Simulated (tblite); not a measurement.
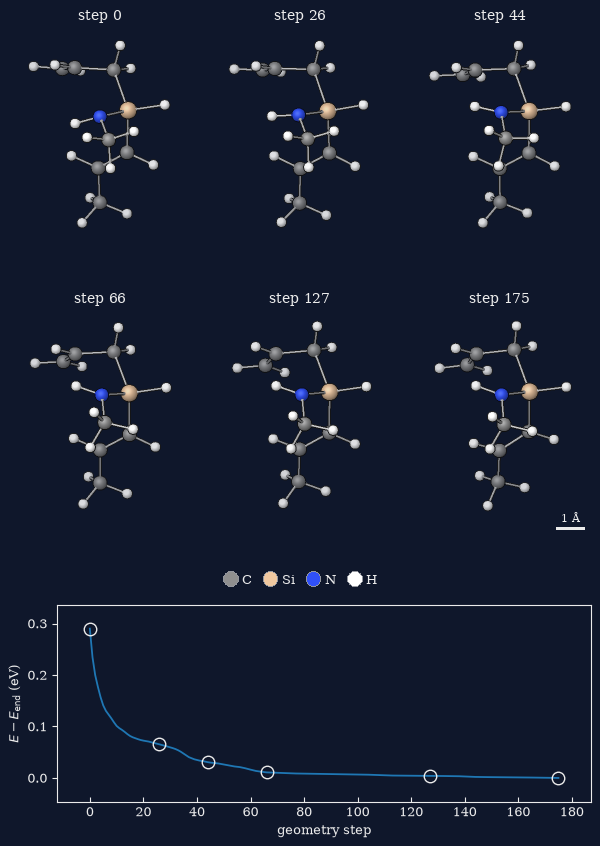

Frames of a relaxation of C$_{7}$H$_{15}$NSi, marked on the history of the run. The picture is a ball-and-stick view, seen from a free direction.

All numbers below come from GFN2-xTB geometry optimisation, gas phase (tblite 0.8.0). 

**Describe the path.**

The energy falls by 0.290 eV in 175 geometry steps. An H atom moves most after the best rigid fit: 0.84 Å. By element the largest moves are H 0.84 Å, C 0.52 Å, N 0.20 Å, Si 0.09 Å. Among the contacts that change: C–Si 1.846 → 1.887 Å, C–C 1.351 → 1.322 Å, C–Si 1.886 → 1.914 Å, C–C 1.495 → 1.483 Å. Bond angles that change, for instance: Si–N–H 108.1° → 118.2°, C–Si–N 106.9° → 115.7°, Si–C–H 112.4° → 118.4°. Among other motions, groups turn about N–Si by about 25°, C–Si by about 20°. From step 0 to 26: an H atom moves most (0.34 Å), energy −0.225 eV. From step 26 to 44: H atoms move most (0.38 Å), energy −0.035 eV. From step 44 to 66: an H atom moves most (0.35 Å), energy −0.020 eV. From step 66 to 127: an H atom moves most (0.25 Å), energy −0.007 eV. From step 127 to 175: an H atom moves most (0.31 Å), energy −0.004 eV.

| step | E − E(0), eV |
| --- | --- |
| 0 | 0.0000 |
| 1 | -0.0557 |
| 2 | -0.0902 |
| 3 | -0.1128 |
| 4 | -0.1330 |
| 5 | -0.1491 |
| 6 | -0.1597 |
| 7 | -0.1669 |
| 8 | -0.1740 |
| 9 | -0.1819 |
| 10 | -0.1890 |
| 19 | -0.2164 |
| 27 | -0.2261 |
| 36 | -0.2464 |
| 45 | -0.2602 |
| 53 | -0.2669 |
| 62 | -0.2764 |
| 71 | -0.2804 |
| 79 | -0.2816 |
| 88 | -0.2821 |
| 97 | -0.2830 |
| 106 | -0.2842 |
| 114 | -0.2854 |
| 123 | -0.2858 |
| 132 | -0.2863 |
| 140 | -0.2873 |
| 149 | -0.2885 |
| 158 | -0.2889 |
| 166 | -0.2894 |
| 175 | -0.2901 |

Run time: the GFN2-xTB geometry optimisation behind this (24 atoms in its input) took 2.6 s of wall time on one thread of Arm Neoverse N1, with a peak memory of 0.19 GiB. The host was shared with other jobs, which can slow a run.
